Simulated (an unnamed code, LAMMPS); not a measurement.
# Hybrid functionals on liquid K2Si2O5 at 1350 K (126 atoms), part 2 of 3

Wanted: a ladder of functionals for liquid K2Si2O5 at 1350 K (126 atoms) at one geometry.

unnamed code; Kohn-Sham DFT, PBE, PAW (set soft_2), plane waves.

The cell: 28 K, 70 O and 28 Si. The starting topology of bonds comes from the classical model. Sampling is at Γ alone, for a cell whose shortest periodic width is 13 Å.

So far. Step 3 (Plane-wave single point): The r.m.s. force component of 2.4 eV/Å and the pressure of 2.6 GPa set the scale for the differences below.

### Step 4. Functional HSE06

HSE06 mixes in a quarter of exact exchange at short range, which counters self-interaction, at a higher cost.

This step: Kohn-Sham DFT, HSE06, PAW (set soft_2), plane waves (unnamed code).

input.yaml reads:

```yaml
crystal:
  lattice:
    - [13.1792, 0.0, 0.0]
    - [0.0, 13.1792, 0.0]
    - [0.0, 0.0, 13.1792]
  atoms:
    [... the 126 atom lines of step 3 ...]
kpoints:
  mp_grid: { grid: [1, 1, 1] }
hamiltonian:
  xc: hse06
scf:
  occupations: { method: fermi_dirac, width: 0.116 }
output:
  forces: true
  stress: true
  populations: true
  dos:
    method: { smearing: { sigma: 0.08 } }
    de: 0.1
    projected: { site_lists: { K: [K], O: [O], Si: [Si] } }
  eigenvalues: true
```

On the command line:

```bash
$ dft run input.yaml --threads 6 --pin off --max-ram 102400MiB --backend cuda --events-out ev --progress --plain --runs-dir out
```

Output:

```text
Warning: output.stress: scf.convergence.dr2_threshold = 1e-7 eV (the SCF's general default) is looser than the 1.6e-9 eV advised for a printed stress (1e-10 eV for each atom of the cell: 126, of which 16 are counted). What an SCF threshold leaves in a stress goes as its square root, and in the free energy as the threshold itself, and one threshold admits the most on a small cell: [...]
Warning: output.stress: scf.exx.energy_threshold = 1e-6 eV is looser than the 1.6e-7 eV advised for a stress under a hybrid functional (1e-8 eV for each atom of the cell: 126, of which 16 are counted). Every SCF of the exchange loop can meet its threshold on dr2 while the loop round them stops early: [...]
[...]
GPU FFT provider: cuFFT
GPU libraries: cuBLAS 13.8.2, cuFFT 12.4.0, cuSOLVER 12.3.4
Crystal: 126 atoms, lattice volume = 2289.113 Å³
Basis set: ecut = 420 eV, 44713 PW (Γ), exchange–correlation on 180×180×180 points (8 copies of the dense FFT grid, shifted against one another)
Bands: 522, of which v1, the nominal top of the filled ones, is band 392 counted from 1 (391 counted from 0)
Symmetry: 1 space group operations
[...]
k-points: 1
[...]
GPU buffer pool allocated for 729000 grid points (all kernels)
[...]
SCF iter   1: F=—  HF=-100677.016533 eV  |F-HF|=—  |Δ(HF+E_count)|=         —  Δρ=2.91e-3  dr2=4.04e-1  ethr=1.77e-3  ⟨swp⟩=14.0  Hψ=3698  notcnv=0  reapply=1
[...]
SCF iter   5: F=—  HF=-100676.973758 eV  |F-HF|=—  |Δ(HF+E_count)|=   9.88e-4  Δρ=2.04e-4  dr2=6.42e-4  ethr=7.98e-8  ⟨swp⟩=5.0  Hψ=1949  notcnv=0
SCF iter   6: F=-100676.974152 eV  HF=-100676.974113 eV  |F-HF|=3.95e-5  |Δ(HF+E_count)|=   3.55e-4  Δρ=9.14e-5  dr2=1.25e-4  ethr=7.98e-8  ⟨swp⟩=4.0  Hψ=1062  notcnv=0
SCF 1 stopped early in 6 iterations: F = -100676.974152 eV  dr2 = 1.25e-4
[...]
GPU FFT provider: cuFFT
GPU libraries: cuBLAS 13.8.2, cuFFT 12.4.0, cuSOLVER 12.3.4
[...]
GPU buffer pool allocated for 729000 grid points (all kernels)
[...]
Exchange kernel: α = 0.2500, screened, ω = 0.2079 Å⁻¹, Wigner–Seitz truncation, v(0) = 1004.8005 eV·Å³, q-mesh 1×1×1, nearest image of the exchange supercell L = 13.18 Å, pair-density grid 64×64×64, without the augmentation charges, whose exchange is taken in its separable form (sized by the pseudopotential files, 90×90×90 at the most)
Frozen-core exchange: fock
SCF iter   1: F=—  HF=-100705.569304 eV  |F-HF|=—  |Δ(HF+E_count)|=         —  Δρ=6.13e-3  dr2=1.03e0  ethr=1.59e-7  ⟨swp⟩=16.0  Hψ=4150  notcnv=0  reapply=1
[...]
SCF iter   7: F=—  HF=-100705.456093 eV  |F-HF|=—  |Δ(HF+E_count)|=   1.36e-3  Δρ=7.14e-5  dr2=1.44e-4  ethr=3.42e-8  ⟨swp⟩=5.0  Hψ=1481  notcnv=0
SCF iter   8: F=-100705.456064 eV  HF=-100705.456068 eV  |F-HF|=3.32e-6  |Δ(HF+E_count)|=   2.51e-5  Δρ=2.42e-5  dr2=5.21e-5  ethr=1.27e-8  ⟨swp⟩=4.0  Hψ=1088  notcnv=0
SCF 2 stopped early in 8 iterations: F = -100705.456064 eV  dr2 = 5.21e-5
  Residual-converged pass: ⟨swp⟩=4.0  Hψ=1482  notcnv=0  max |occ|·‖R‖ = 4.3e-6 eV (tolerance 6.7e-6 eV)  dr2=5.25e-5  dr2_onsite=6.68e-7  max |Δocc| = 2.1e-11
[...]
hybrid outer 1: dexx = +2.712e-1 eV, tail = 2.27e-4 eV
GPU FFT provider: cuFFT
GPU libraries: cuBLAS 13.8.2, cuFFT 12.4.0, cuSOLVER 12.3.4
GPU buffer pool allocated for 729000 grid points (all kernels)
[...]
Frozen-core exchange: fock
SCF iter   1: F=—  HF=-100705.453780 eV  |F-HF|=—  |Δ(HF+E_count)|=         —  Δρ=5.13e-5  dr2=4.38e-5  ethr=1.45e-7  ⟨swp⟩=18.0  Hψ=2290  notcnv=0  reapply=1
[...]
SCF iter   5: F=-100705.453770 eV  HF=-100705.453770 eV  |F-HF|=4.63e-9  |Δ(HF+E_count)|=   2.88e-9  Δρ=6.86e-7  dr2=1.03e-8  ethr=3.68e-12 (applied; sched 3.13e-12)  ⟨swp⟩=6.0  Hψ=1117  notcnv=0  defer=4
SCF 3 converged in 5 iterations: F = -100705.453770 eV  dr2 = 1.03e-8
[...]
hybrid outer 2: dexx = +3.375e-6 eV, tail = 4.49e-8 eV, Δε = 1.54e-3 eV (about 2.38e-5 eV left of the loop's levels), ΔF = 7.18e-3 eV/Å (tail 5.06e-4)
hybrid SCF converged: 2 outer / 13 inner (+6 warm-up), last move |dexx| = 3.38e-6 eV, tail = 4.49e-8 eV
Stability not checked: this state was not tested for a lower state beside it, because the functional holds exact exchange (a hybrid, or Hartree-Fock), whose exchange loop this test does not read (fock_operator; see scf.lower_state_search)
Free energy (F): -100705.453771 eV
Frozen-core exchange: fock
[...]
Internal energy: -100705.453623 eV  (E = F + TS)
E sigma→0 (E₀):  -100705.453697 eV
Entropy (-TS):   -0.000148 eV (-0.001 meV/atom)
Fermi energy:    4.534945 eV
[...]
Σ components = -100705.453771   (vs F -100705.453771, Δ=-1.46e-11)
--- Forces (eV/Å), atoms counted from 1 ---
  atom   1  K      0.61128848     1.09542045     0.22131627
  atom   2  K     -0.16378148     1.30724719     0.46709791
  atom   3  K      0.95623267    -0.16124465     0.70147721
  atom   4  K     -0.56759010     0.71444472     0.23734847
[...]
atom 126  Si     4.31011146     5.38341472     3.96327332
  max |Σ_I F_I| component: 5.97e-4 eV/Å
--- Stress (GPa, compression-positive) ---
       -0.489856       1.115425      -0.710896
        1.115426      -0.515341      -0.895738
       -0.710896      -0.895739       0.176472
  P = ⅓ Tr σ = -0.2762 GPa (-2.762 kbar)
--- Band table (eV) ---
[...]
--- Löwdin populations: 126 sites ---
  site symbol       q [e]
     0      K      8.1209
     1      K      8.1240
     2      K      8.1492
[...]
125     Si      2.2194
  spilling = 0.010936 (of n_electrons = 784.000000)
```

The job ended after 74 s (1 × NVIDIA H100 80GB HBM3 with 6 threads of AMD EPYC 7R13 (Zen 3), shared host; peak memory 6.7 GiB; 4.9 min of CPU time).

That memory is the host's; the program planned up to 7.2 GiB on the GPU.

The program notes that the exchange threshold is loose for the stress and the SCF threshold is loose for the stress.

Forces differ from the reference by 214 meV/Å r.m.s., 8.9 % of their size; the pressure by -2.9 GPa and the gap by +1.3 eV. It took 74 s and 19 cycles; the reference's time can't be set against it, since the two runs asked for unlike analyses.

Read from the output:

```
free energy                                      : -100705.4538 eV
free energy per atom                             : -799.2496 eV/atom
SCF cycles                                       : 19
pressure                                         : -0.2762 GPa
r.m.s. force component                           : 2.382 eV/Å
longest force                                    : 14.72 eV/Å
Fermi energy                                     : 4.535 eV
gap (highest filled to lowest empty level) : 2.511 eV
spilling of the projection                       : 0.01094
```

Length of the force by element:

| element | coordination | atoms | mean length of the force (eV/Å) | spread | least | most |
| --- | --- | --- | --- | --- | --- | --- |
| K | all | 28 | 1.07 | 0.576 | 0.347 | 2.32 |
| O | all | 70 | 3.01 | 2.31 | 0.490 | 12.2 |
| Si | all | 28 | 5.54 | 2.91 | 0.743 | 14.7 |

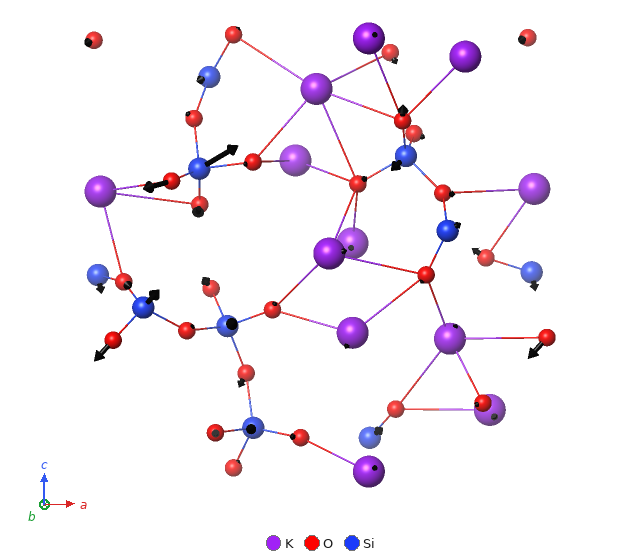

Forces as arrows; the longest in the cell is 14.7 eV/Å. Drawn is a slice 4 Å thick, seen along the normal of the ac plane. Bonds to atoms that aren't drawn are left out.

Löwdin charges by element (they lack the spilled electrons, 0.068 e an atom on average):

| element | coordination | atoms | mean charge (e) | spread | least | most |
| --- | --- | --- | --- | --- | --- | --- |
| K | all | 28 | 0.880 | 0.0143 | 0.851 | 0.919 |
| O | all | 70 | -0.923 | 0.0967 | -1.11 | -0.805 |
| Si | all | 28 | 1.73 | 0.0553 | 1.61 | 1.84 |

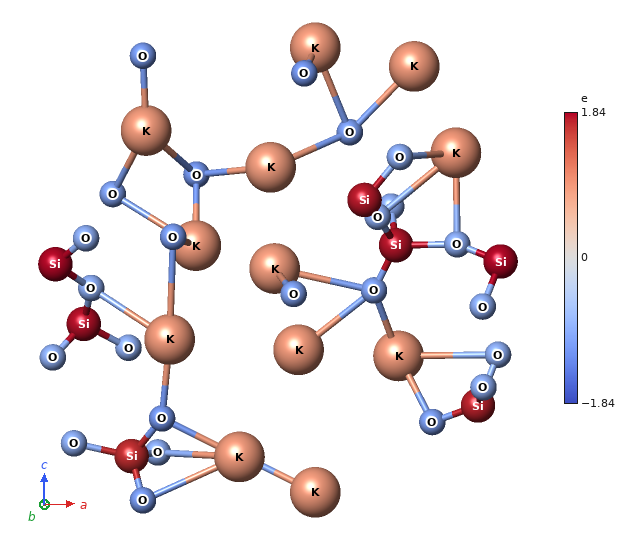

Atoms coloured by Löwdin charge. Drawn is a slice 4 Å thick, seen along the normal of the ac plane.

Density of states as counts of states in windows of 1 eV (from the Fermi level), total and the larger projections:

| from (eV) | to (eV) | total | O p | Si p | K s |
| --- | --- | --- | --- | --- | --- |
| -10 | -9 | 23.1 | 17.4 | 4.1 | 0.0 |
| -9 | -8 | 18.7 | 14.5 | 3.0 | 0.0 |
| -8 | -7 | 36.0 | 30.0 | 3.2 | 0.2 |
| -7 | -6 | 62.8 | 54.5 | 3.9 | 0.4 |
| -6 | -5 | 62.8 | 56.7 | 2.6 | 0.5 |
| -5 | -4 | 66.2 | 60.6 | 2.2 | 0.6 |
| -4 | -3 | 53.9 | 50.4 | 1.2 | 0.5 |
| -3 | -2 | 38.5 | 36.3 | 0.8 | 0.3 |
| -2 | -1 | 14.8 | 14.1 | 0.2 | 0.1 |
| -1 | 1 | 0.0 | 0.0 | 0.0 | 0.0 |
| 1 | 2 | 4.2 | 0.2 | 0.0 | 3.1 |
| 2 | 3 | 11.8 | 0.6 | 0.3 | 7.6 |
| 3 | 4 | 22.4 | 1.1 | 1.9 | 8.2 |
| 4 | 5 | 44.4 | 1.9 | 5.1 | 7.5 |

The curve was stored every 0.10 eV, coarse against its broadening of 0.08 eV, so these counts are rough.

Between -26 and -10 eV lie 351 more states.

The stored curve holds about 728 of the 784 electrons; the rest, give or take the few that broadening carries across the Fermi level, lie in deeper levels below its range.

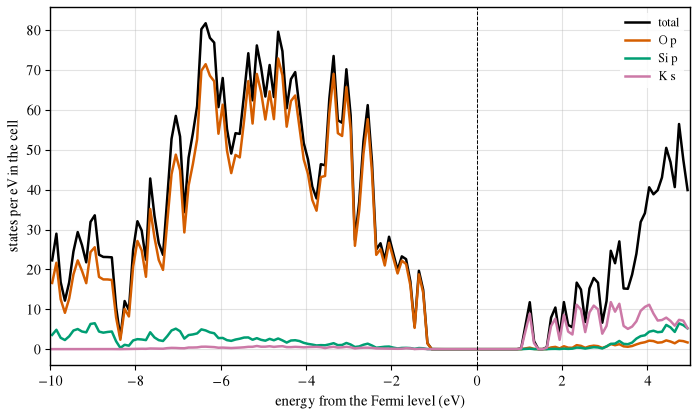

Total and projected density of states, with the broadening of the input.

The levels nearest the highest filled one (over half full), pooled over k-points and spins:

| level less the highest filled one (eV) | occupation |
| --- | --- |
| -0.527 | 2 |
| -0.472 | 2 |
| -0.348 | 2 |
| -0.297 | 2 |
| -0.0648 | 2 |
| 0 | 2 |
| 2.51 | 0 |
| 3.09 | 0 |
| 3.35 | 0 |
| 3.62 | 0 |
| 3.72 | 0 |
| 3.93 | 0 |

### Step 5. Functional r2SCAN (500 eV)

The meta-GGA r2SCAN uses the kinetic energy density as well as the density and its gradient. Besides, the cutoff goes from 420 to 500 eV.

This step: Kohn-Sham DFT, r2SCAN, PAW (set soft_2), plane waves (unnamed code).

Changes to input.yaml since step 4:

```diff
@@ -10,3 +10,3 @@
 hamiltonian:
-  xc: hse06
+  xc: r2scan
 scf:
```

Output:

```text
[...]
GPU FFT provider: cuFFT
GPU libraries: cuBLAS 13.8.2, cuFFT 12.4.0, cuSOLVER 12.3.4
Crystal: 126 atoms, lattice volume = 2289.113 Å³
Basis set: ecut = 500 eV, 57873 PW (Γ), exchange–correlation on 400×400×400 points (64 copies of the dense FFT grid, shifted against one another)
Bands: 522, of which v1, the nominal top of the filled ones, is band 392 counted from 1 (391 counted from 0)
Symmetry: 1 space group operations
[...]
k-points: 1
[...]
GPU buffer pool allocated for 1000000 grid points (all kernels)
[...]
SCF iter   1: F=—  HF=-100993.386256 eV  |F-HF|=—  |Δ(HF+E_count)|=         —  Δρ=7.34e-3  dr2=1.62e0  dr2_τ=8.11e0  ethr=1.77e-3  ⟨swp⟩=8.0  Hψ=2676  notcnv=0  defer=76
[...]
SCF iter  10: F=—  HF=-100996.137853 eV  |F-HF|=—  |Δ(HF+E_count)|=   8.47e-7  Δρ=2.74e-6  dr2=2.14e-7  dr2_τ=2.11e-8  ethr=1.47e-10  ⟨swp⟩=2.0  Hψ=783  notcnv=0  defer=104
SCF iter  11: F=-100996.137853 eV  HF=-100996.137853 eV  |F-HF|=5.67e-8  |Δ(HF+E_count)|=   2.58e-7  Δρ=1.22e-6  dr2=4.23e-8  dr2_τ=3.53e-9  ethr=1.28e-11  ⟨swp⟩=18.0  Hψ=3300  notcnv=0
SCF 1 converged in 11 iterations: F = -100996.137853 eV  dr2 = 4.23e-8
[...]
SCF converged after 11 iterations
Free energy (F): -100996.137853 eV
[...]
Internal energy: -100996.134031 eV  (E = F + TS)
E sigma→0 (E₀):  -100996.135942 eV
Entropy (-TS):   -0.003822 eV (-0.030 meV/atom)
Fermi energy:    4.851252 eV
[...]
Σ components = -100996.137853   (vs F -100996.137853, Δ=0.00e0)
--- Forces (eV/Å), atoms counted from 1 ---
  atom   1  K      0.62257644     1.19571238     0.22903095
  atom   2  K     -0.13094263     1.29163487     0.47169007
  atom   3  K      0.97763616    -0.17971020     0.68815280
  atom   4  K     -0.58144109     0.71258756     0.25523408
[...]
atom 126  Si     4.31448361     5.37496863     3.99156760
  max |Σ_I F_I| component: 1.94e-4 eV/Å
--- Stress (GPa, compression-positive) ---
       -0.642598       1.090457      -0.699326
        1.090456      -0.665792      -0.954276
       -0.699325      -0.954277       0.082261
  P = ⅓ Tr σ = -0.4087 GPa (-4.087 kbar)
--- Band table (eV) ---
[...]
--- Löwdin populations: 126 sites ---
  site symbol       q [e]
     0      K      8.1242
     1      K      8.1290
     2      K      8.1540
[...]
125     Si      2.2179
  spilling = 0.010947 (of n_electrons = 784.000000)
```

Run time: 7.3 s. Hardware: 1 × NVIDIA H100 80GB HBM3 with 6 threads; peak memory 1.7 GiB.

That memory is the host's; the program planned up to 7 GiB on the GPU.

Forces differ from the reference by 173 meV/Å r.m.s., 7.2 % of their size; the pressure by -3.0 GPa and the gap by +0.49 eV. It took 7.3 s and 11 cycles; the reference's time can't be set against it, since the two runs asked for unlike analyses.

### Step 6. Functional LDA

LDA has no gradient correction and tends to overbind.

This step: Kohn-Sham DFT, LDA, PAW (set soft_2), plane waves (unnamed code).

Changes to input.yaml since step 5:

```diff
@@ -10,3 +10,3 @@
 hamiltonian:
-  xc: r2scan
+  xc: lda
 scf:
```

Output:

```text
[...]
GPU FFT provider: cuFFT
GPU libraries: cuBLAS 13.8.2, cuFFT 12.4.0, cuSOLVER 12.3.4
Crystal: 126 atoms, lattice volume = 2289.113 Å³
Basis set: ecut = 420 eV, 44713 PW (Γ)
Bands: 522, of which v1, the nominal top of the filled ones, is band 392 counted from 1 (391 counted from 0)
Symmetry: 1 space group operations
[...]
k-points: 1
[...]
GPU buffer pool allocated for 729000 grid points (all kernels)
[...]
SCF iter   1: F=—  HF=-97907.130217 eV  |F-HF|=—  |Δ(HF+E_count)|=         —  Δρ=1.19e-2  dr2=3.16e0  ethr=1.77e-3  ⟨swp⟩=8.0  Hψ=2696  notcnv=0  defer=75
[...]
SCF iter  11: F=—  HF=-97906.269064 eV  |F-HF|=—  |Δ(HF+E_count)|=   1.28e-7  Δρ=3.08e-6  dr2=2.42e-7  ethr=1.23e-10  ⟨swp⟩=2.0  Hψ=756  notcnv=0  defer=97
SCF iter  12: F=-97906.269064 eV  HF=-97906.269064 eV  |F-HF|=1.49e-8  |Δ(HF+E_count)|=   4.12e-8  Δρ=1.11e-6  dr2=3.75e-8  ethr=1.28e-11  ⟨swp⟩=18.0  Hψ=3092  notcnv=0
SCF 1 converged in 12 iterations: F = -97906.269064 eV  dr2 = 3.75e-8
[...]
SCF converged after 12 iterations
Free energy (F): -97906.269064 eV
[...]
Internal energy: -97906.233212 eV  (E = F + TS)
E sigma→0 (E₀):  -97906.251138 eV
Entropy (-TS):   -0.035852 eV (-0.285 meV/atom)
Fermi energy:    4.408238 eV
[...]
Σ components = -97906.269064   (vs F -97906.269064, Δ=0.00e0)
--- Forces (eV/Å), atoms counted from 1 ---
  atom   1  K      0.43886753     0.97890831     0.09929167
  atom   2  K     -0.11465385     1.27496984     0.26995116
  atom   3  K      0.92256513    -0.19787774     0.62863788
  atom   4  K     -0.41817446     0.73610255     0.32596835
[...]
atom 126  Si     4.22944589     5.23946910     3.88832580
  max |Σ_I F_I| component: 1.25e-4 eV/Å
--- Stress (GPa, compression-positive) ---
       -2.359521       1.055287      -0.561341
        1.055287      -2.492405      -0.851027
       -0.561341      -0.851027      -1.828373
  P = ⅓ Tr σ = -2.2268 GPa (-22.268 kbar)
--- Band table (eV) ---
[...]
--- Löwdin populations: 126 sites ---
  site symbol       q [e]
     0      K      8.1425
     1      K      8.1497
     2      K      8.1752
[...]
125     Si      2.3295
  spilling = 0.011471 (of n_electrons = 784.000000)
```

The job ended after 4.9 s (1 × NVIDIA H100 80GB HBM3 with 6 threads; peak memory 1.2 GiB; 6.7 s of CPU time).

That memory is the host's; the program planned up to 5.8 GiB on the GPU.

Forces differ from the reference by 202 meV/Å r.m.s., 8.4 % of their size; the pressure by -4.8 GPa and the gap by -0.12 eV.

### Step 7. Functional PBE0

PBE0 mixes in a quarter of exact exchange at all ranges.

This step: Kohn-Sham DFT, PBE0, PAW (set soft_2), plane waves (unnamed code).

Changes to input.yaml since step 6:

```diff
@@ -10,3 +10,3 @@
 hamiltonian:
-  xc: lda
+  xc: pbe0
 scf:
```

Output:

```text
[...]
GPU FFT provider: cuFFT
GPU libraries: cuBLAS 13.8.2, cuFFT 12.4.0, cuSOLVER 12.3.4
Crystal: 126 atoms, lattice volume = 2289.113 Å³
Basis set: ecut = 420 eV, 44713 PW (Γ), exchange–correlation on 180×180×180 points (8 copies of the dense FFT grid, shifted against one another)
Bands: 522, of which v1, the nominal top of the filled ones, is band 392 counted from 1 (391 counted from 0)
Symmetry: 1 space group operations
[...]
k-points: 1
[...]
GPU buffer pool allocated for 729000 grid points (all kernels)
[...]
SCF iter   1: F=—  HF=-100677.043342 eV  |F-HF|=—  |Δ(HF+E_count)|=         —  Δρ=2.91e-3  dr2=4.04e-1  ethr=1.77e-3  ⟨swp⟩=14.0  Hψ=3698  notcnv=0  reapply=1
[...]
SCF iter   5: F=—  HF=-100677.000593 eV  |F-HF|=—  |Δ(HF+E_count)|=   9.86e-4  Δρ=2.04e-4  dr2=6.42e-4  ethr=7.97e-8  ⟨swp⟩=5.0  Hψ=1950  notcnv=0
SCF iter   6: F=-100677.000987 eV  HF=-100677.000948 eV  |F-HF|=3.97e-5  |Δ(HF+E_count)|=   3.54e-4  Δρ=9.14e-5  dr2=1.25e-4  ethr=7.97e-8  ⟨swp⟩=4.0  Hψ=1061  notcnv=0
SCF 1 stopped early in 6 iterations: F = -100677.000987 eV  dr2 = 1.25e-4
[...]
GPU FFT provider: cuFFT
GPU libraries: cuBLAS 13.8.2, cuFFT 12.4.0, cuSOLVER 12.3.4
[...]
GPU buffer pool allocated for 729000 grid points (all kernels)
[...]
Exchange kernel: α = 0.2500, full range, Wigner–Seitz truncation, v(0) = 5952.7956 eV·Å³, q-mesh 1×1×1, nearest image of the exchange supercell L = 13.18 Å, pair-density grid 64×64×64, without the augmentation charges, whose exchange is taken in its separable form (sized by the pseudopotential files, 90×90×90 at the most)
Frozen-core exchange: fock
SCF iter   1: F=—  HF=-100723.058252 eV  |F-HF|=—  |Δ(HF+E_count)|=         —  Δρ=5.83e-3  dr2=9.25e-1  ethr=1.59e-7  ⟨swp⟩=15.0  Hψ=4151  notcnv=0  reapply=1
[...]
SCF iter   6: F=—  HF=-100723.065709 eV  |F-HF|=—  |Δ(HF+E_count)|=   1.79e-3  Δρ=1.20e-4  dr2=2.97e-4  ethr=1.59e-7  ⟨swp⟩=5.0  Hψ=1332  notcnv=0
SCF iter   7: F=-100723.065629 eV  HF=-100723.065635 eV  |F-HF|=5.71e-6  |Δ(HF+E_count)|=   7.41e-5  Δρ=3.52e-5  dr2=3.25e-5  ethr=3.58e-8  ⟨swp⟩=4.0  Hψ=1192  notcnv=0
SCF 2 stopped early in 7 iterations: F = -100723.065629 eV  dr2 = 3.25e-5
[...]
hybrid outer 1: dexx = +3.676e-1 eV, tail = 2.72e-4 eV
GPU FFT provider: cuFFT
GPU libraries: cuBLAS 13.8.2, cuFFT 12.4.0, cuSOLVER 12.3.4
GPU buffer pool allocated for 729000 grid points (all kernels)
[...]
Frozen-core exchange: fock
SCF iter   1: F=—  HF=-100723.063782 eV  |F-HF|=—  |Δ(HF+E_count)|=         —  Δρ=3.42e-5  dr2=1.74e-5  ethr=1.73e-7  ⟨swp⟩=18.0  Hψ=2325  notcnv=0  reapply=1
[...]
SCF iter   5: F=—  HF=-100723.063786 eV  |F-HF|=—  |Δ(HF+E_count)|=   2.14e-7  Δρ=1.63e-6  dr2=3.57e-8  ethr=4.76e-12  ⟨swp⟩=10.0  Hψ=1697  notcnv=0  defer=19
SCF iter   6: F=-100723.063786 eV  HF=-100723.063786 eV  |F-HF|=3.00e-9  |Δ(HF+E_count)|=   7.96e-9  Δρ=4.47e-7  dr2=4.79e-9  ethr=4.35e-12  ⟨swp⟩=6.0  Hψ=1180  notcnv=0  defer=8
SCF 3 converged in 6 iterations: F = -100723.063786 eV  dr2 = 4.79e-9
[...]
Free energy (F): -100723.063786 eV
Frozen-core exchange: fock
[...]
Internal energy: -100723.063779 eV  (E = F + TS)
E sigma→0 (E₀):  -100723.063783 eV
Entropy (-TS):   -0.000007 eV (-0.000 meV/atom)
Fermi energy:    4.509956 eV
[...]
Σ components = -100723.063786   (vs F -100723.063786, Δ=-1.46e-11)
--- Forces (eV/Å), atoms counted from 1 ---
  atom   1  K      0.60800996     1.10185635     0.22160574
  atom   2  K     -0.16363234     1.30954868     0.46293001
  atom   3  K      0.95810584    -0.16318662     0.70156939
  atom   4  K     -0.56515863     0.71618883     0.24084530
[...]
atom 126  Si     4.30598875     5.37001696     3.95498253
  max |Σ_I F_I| component: 1.15e-4 eV/Å
--- Stress (GPa, compression-positive) ---
       -0.560638       1.115961      -0.712626
        1.115962      -0.582607      -0.890002
       -0.712626      -0.890004       0.105519
  P = ⅓ Tr σ = -0.3459 GPa (-3.459 kbar)
--- Band table (eV) ---
[...]
--- Löwdin populations: 126 sites ---
  site symbol       q [e]
     0      K      8.1208
     1      K      8.1239
     2      K      8.1491
[...]
125     Si      2.2194
  spilling = 0.010931 (of n_electrons = 784.000000)
```

Elapsed: 76 s, on 1 × NVIDIA H100 80GB HBM3 with 6 threads; peak memory 6.6 GiB; 5.1 min of CPU time.

That memory is the host's; the program planned up to 7.2 GiB on the GPU.

Forces differ from the reference by 218 meV/Å r.m.s., 9.1 % of their size; the pressure by -3.0 GPa and the gap by +2.1 eV. It took 76 s and 19 cycles; the reference's time can't be set against it, since the two runs asked for unlike analyses.

[end of part 2 of 3]

[Logs are printed without paths, hosts, clocks, repeated set-up lines and the standing remarks that a program may print on its own settings, such as how far it seeks lower states.]

[Hosts, paths, dates, database ids (printed as entryN), source tags and the programs' standing remarks are cut or masked in the printed files.]
